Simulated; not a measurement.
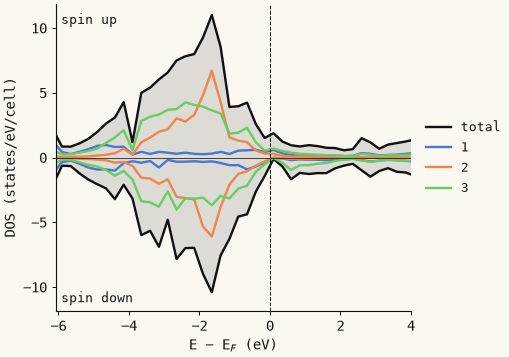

Density of states. Energies are counted from the Fermi level. The partial curves are projected on Löwdin-orthogonalised atomic shells. Spin-down states are drawn negative.

Calculation on Cu2Ni3S2, space group R-3m, 7 atoms in the cell, a structure borrowed from another compound.

Level of theory: DFT with PBE, PAW plane waves, Ueff = 2.31 eV on Cu d; Ueff = 5.84 eV on Ni d, spin-polarised, 5×5×5 k mesh, 420 eV cutoff, Fermi-Dirac smearing of 0.1 eV.

The numbered curves are projections. Which is which? The candidates: Cu 3d, Ni 3d, S 3p.

1 is S 3p; 2 is Cu 3d; 3 is Ni 3d.

Metal or insulator, and how many states lie at the Fermi level?

It is a metal. The density of states at the Fermi level isn't well fixed here: it changes fast, and within 0.3 eV it runs from 1.9 to 4.3 per eV and cell.

This magnetic state lies 24 meV an atom above the lowest one found. The structure was built from a prototype or by substitution, so it need not be a known phase. The atoms aren't at rest in this cell (largest force 4.4 eV/Å), so the relaxed material can differ. The cell is at 24 GPa in this functional.

Cost: the run behind this (7 atoms in its input) needed 1.7 min on one thread (processor not recorded). The program was a development build.
